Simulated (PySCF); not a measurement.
Geometry relaxation of C₂H₃BS

C₂H₃BS, computed with RKS PBE0-D4/def2-TZVP, density fitting (PySCF 2.14.0).

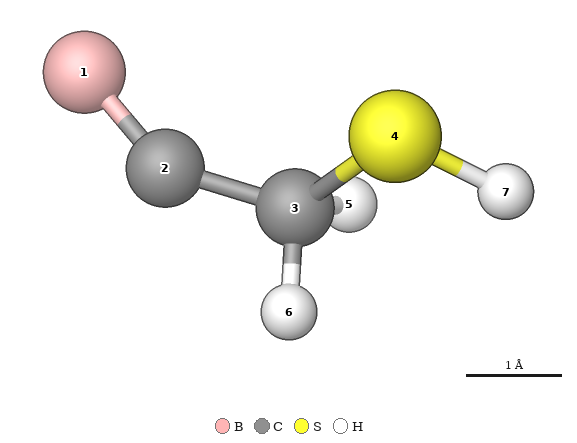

Fig. 1: The structure as given in the input (ball-and-stick view, seen at a tilt; atoms are numbered from 1 in the order of the input).

### Input
```python
import json, numpy as np
from pyscf import gto, scf, dft, mp, cc
EV, BOHR = 27.211386245988, 0.529177210903
mol = gto.M(atom="""
B -0.863998 -1.944846 1.564573
C -0.279859 -0.704823 1.202346
C 0.248290 0.045647 0.101545
S -0.944995 0.948338 -0.999306
H 0.963514 -0.516973 -0.542900
H 0.880488 0.838284 0.587348
H -0.006879 1.343796 -1.909036
""", basis="def2-tzvp", charge=0, spin=0, max_memory=4335, verbose=0)
def mean_field(mol, dm=None):
    mf = dft.RKS(mol, xc="pbe0").density_fit()
    mf.conv_tol = 1e-9; mf.grids.level = 4
    mf.kernel(dm0=dm)
    if not mf.converged: mf = mf.newton().run(mf.mo_coeff, mf.mo_occ)
    assert mf.converged
    return mf
def d4(mol):
    from pyscf.dispersion.dftd4 import DFTD4Dispersion
    real = gto.M(atom=[(mol.atom_pure_symbol(i), mol.atom_coord(i)) for i in range(7)], unit='B', charge=mol.charge, spin=None, basis='def2-svp', verbose=0)
    r = DFTD4Dispersion(real, xc="pbe0", atm=True).get_dispersion(grad=True); return r["energy"], r["gradient"]
def energy_and_gradient(mol, dm=None):
    mf = mean_field(mol, dm); e, g = d4(mol)
    return mf, (mf.e_tot + e) * EV, (mf.nuc_grad_method().kernel()[:7] + g) * EV / BOHR
out = {}
# rational-function steps on a BFGS-updated Hessian; the first Hessian (eV/A^2) comes from GFN2-xTB
H = np.load("h0.npy"); x = mol.atom_coords(unit="A").ravel(); dm = old = None; trust = 0.2; steps = []
for it in range(90):
    mol.set_geom_(x.reshape(-1, 3), unit="A"); mf, e, g = energy_and_gradient(mol, dm); g = g.ravel(); dm = mf.make_rdm1()
    print(f"relax step {it + 1}: E = {e:.6f} eV, largest force component {abs(g).max():.4f} eV/A", flush=True); steps.append([e, x.reshape(-1, 3).tolist(), (-g).reshape(-1, 3).tolist()])
    if abs(g).max() < 0.008: out['converged'] = True; break
    if old is not None:
        s, z = x - old[0], g - old[1]
        if s @ z > 1e-8: H = H + np.outer(z, z) / (s @ z) - np.outer(H @ s, H @ s) / (s @ H @ s)
        trust = max(0.03, trust / 2) if e > old[2] + 1e-4 else min(0.35, trust * 1.3)
    w, V = np.linalg.eigh(H); w = np.maximum(abs(w), 0.08); f = V.T @ g; M = np.diag(np.append(w, 0.0)); M[-1, :-1] = M[:-1, -1] = f
    dx = V @ (-f / (w - np.linalg.eigvalsh(M)[0])); big = np.linalg.norm(dx.reshape(-1, 3), axis=1).max(); dx *= min(1, trust / big)
    old = (x, g, e); x = x + dx
out.update(energy=e, forces=steps[-1][2], positions=steps[-1][1], steps=steps)
out['s2'] = mf.spin_square()[0]; out['nelec'] = mol.nelec
print(f"Total energy {out['energy']:.6f} eV, <S^2> {out['s2']:.4f}")
json.dump(out, open("out.json", "w"), default=float)
```

Hardware: 2 threads of AMD EPYC, 23 GiB of memory available, shared host.

Command:
```bash
OMP_NUM_THREADS=2 python run.py
```

### What the program printed
```
relax step 1: E = -13621.479053 eV, largest force component 0.5511 eV/A
relax step 2: E = -13621.515263 eV, largest force component 0.1780 eV/A
relax step 3: E = -13621.517523 eV, largest force component 0.1157 eV/A
relax step 4: E = -13621.518153 eV, largest force component 0.0474 eV/A
relax step 5: E = -13621.518523 eV, largest force component 0.0184 eV/A
relax step 6: E = -13621.518682 eV, largest force component 0.0081 eV/A
relax step 7: E = -13621.518702 eV, largest force component 0.0054 eV/A
```

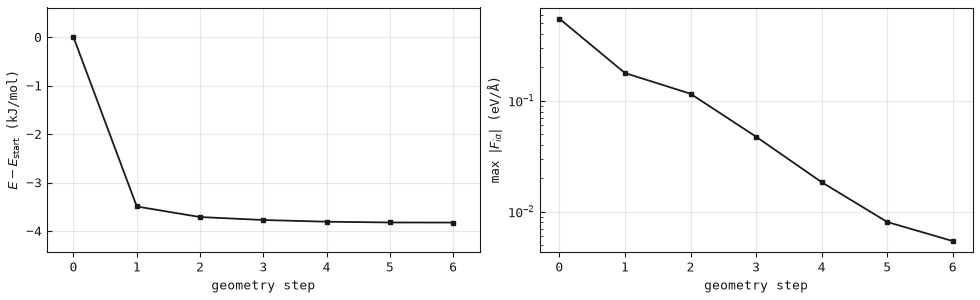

Fig. 2: Progress of the relaxation, step by step (the first geometry is step 0 here and step 1 in the log).

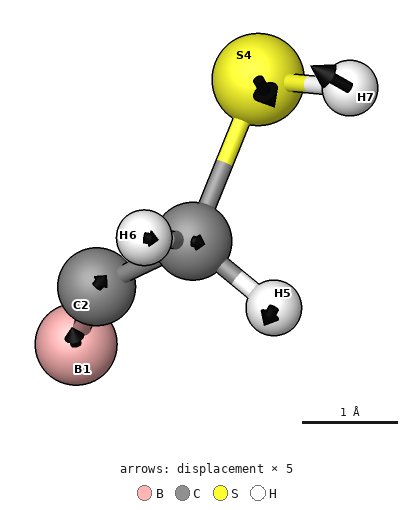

Fig. 3: The starting structure with the displacements as black arrows, magnified 5 times (ball-and-stick view, seen at a tilt). The two geometries are laid on each other by the best rigid fit. After 6 geometry steps the energy has fallen by 3.83 kJ/mol. Largest force component: 0.55 eV/Å at the start, 0.0054 eV/Å at the end. The atom that moves furthest after the best rigid fit is H7 (0.10 Å). Largest moves by element: H 0.10 Å, S 0.09 Å, B 0.05 Å, C 0.03 Å. Distances before and after: C3–S4 1.858 → 1.824 Å, S4–H7 1.365 → 1.344 Å, C3–H5 1.115 → 1.096 Å, C3–H6 1.124 → 1.106 Å. Among the angles that change: C2–C3–S4 118.2° → 115.9°, S4–C3–H6 105.9° → 108.3°. (Atoms are counted from 1 in the order of the input.)

```
Total energy -13621.518702 eV, <S^2> 0.0000
```

### Trajectory as extended XYZ (Å, eV, eV/Å), 7 frames, from step=1 to step=7
```
7
Properties=species:S:1:pos:R:3:forces:R:3 step=1 energy=-13621.47905
B    -0.8640   -1.9448    1.5646    0.1599   0.3622  -0.0908
C    -0.2799   -0.7048    1.2023   -0.0353  -0.0833  -0.3401
C     0.2483    0.0456    0.1015    0.3722   0.2298  -0.2217
S    -0.9450    0.9483   -0.9993    0.5511  -0.1530  -0.0180
H     0.9635   -0.5170   -0.5429   -0.4066   0.2029   0.4201
H     0.8805    0.8383    0.5873   -0.2892  -0.4092  -0.1363
H    -0.0069    1.3438   -1.9090   -0.3521  -0.1494   0.3870
7
Properties=species:S:1:pos:R:3:forces:R:3 step=2 energy=-13621.51526
B    -0.8675   -1.9129    1.5406    0.0108   0.0337   0.0018
C    -0.2860   -0.6882    1.1746    0.0480  -0.0057  -0.0567
C     0.2669    0.0577    0.0872   -0.1780  -0.0141   0.0752
S    -0.9375    0.9087   -0.9883   -0.0878  -0.0955   0.1262
H     0.9653   -0.5234   -0.5216    0.0461  -0.0599  -0.0218
H     0.8868    0.8266    0.5816    0.0435   0.0322   0.0292
H    -0.0308    1.3409   -1.8693    0.1174   0.1093  -0.1538
7
Properties=species:S:1:pos:R:3:forces:R:3 step=3 energy=-13621.51752
B    -0.8580   -1.9179    1.5395   -0.0138  -0.0186   0.0225
C    -0.2819   -0.6918    1.1740    0.0077   0.0115  -0.0243
C     0.2636    0.0538    0.0856   -0.0048  -0.0277   0.0216
S    -0.9427    0.8872   -0.9953    0.0786   0.0583  -0.1157
H     0.9689   -0.5306   -0.5159    0.0124  -0.0078  -0.0034
H     0.8813    0.8270    0.5788    0.0198   0.0209   0.0045
H    -0.0327    1.3816   -1.8610   -0.0998  -0.0366   0.0949
7
Properties=species:S:1:pos:R:3:forces:R:3 step=4 energy=-13621.51815
B    -0.8694   -1.8991    1.5592   -0.0035   0.0002   0.0140
C    -0.2814   -0.6822    1.1797   -0.0100  -0.0040  -0.0099
C     0.2648    0.0497    0.0832    0.0474  -0.0073  -0.0210
S    -0.9387    0.8898   -0.9986   -0.0062  -0.0011  -0.0124
H     0.9612   -0.5478   -0.5187   -0.0179   0.0178   0.0182
H     0.8954    0.8208    0.5659   -0.0056  -0.0080  -0.0077
H    -0.0327    1.3781   -1.8642   -0.0042   0.0024   0.0188
7
Properties=species:S:1:pos:R:3:forces:R:3 step=5 energy=-13621.51852
B    -0.8731   -1.8885    1.5727    0.0032   0.0140   0.0063
C    -0.2811   -0.6763    1.1823   -0.0063  -0.0184  -0.0035
C     0.2665    0.0455    0.0797    0.0134   0.0089  -0.0150
S    -0.9398    0.8789   -1.0064    0.0126  -0.0107   0.0090
H     0.9604   -0.5583   -0.5180   -0.0106   0.0089   0.0075
H     0.8995    0.8195    0.5545   -0.0124  -0.0088  -0.0063
H    -0.0317    1.3885   -1.8566    0.0001   0.0060   0.0021
7
Properties=species:S:1:pos:R:3:forces:R:3 step=6 energy=-13621.51868
B    -0.8781   -1.8795    1.5838    0.0013   0.0081   0.0028
C    -0.2806   -0.6736    1.1834    0.0005  -0.0053  -0.0072
C     0.2677    0.0408    0.0758    0.0019  -0.0054   0.0029
S    -0.9383    0.8715   -1.0109    0.0039   0.0046  -0.0044
H     0.9580   -0.5689   -0.5191    0.0012   0.0020  -0.0017
H     0.9033    0.8152    0.5449   -0.0040  -0.0005   0.0022
H    -0.0296    1.4038   -1.8469   -0.0048  -0.0034   0.0055
7
Properties=species:S:1:pos:R:3:forces:R:3 step=7 energy=-13621.51870
B    -0.8787   -1.8780    1.5861   -0.0014   0.0024   0.0025
C    -0.2801   -0.6737    1.1832    0.0033  -0.0015  -0.0030
C     0.2681    0.0401    0.0754   -0.0054  -0.0032  -0.0002
S    -0.9382    0.8712   -1.0109   -0.0022   0.0000   0.0019
H     0.9583   -0.5693   -0.5198    0.0040  -0.0007  -0.0032
H     0.9032    0.8146    0.5447   -0.0004   0.0021   0.0039
H    -0.0296    1.4042   -1.8461    0.0021   0.0009  -0.0018
```

### Summary

```csv
quantity,value
outcome,converged
total energy,−13621.5187 eV
largest force (length of the vector) at the end,0.006 eV/Å
wall time,60 s (CPU time 1.9 min)
peak memory,1.4 GiB
```
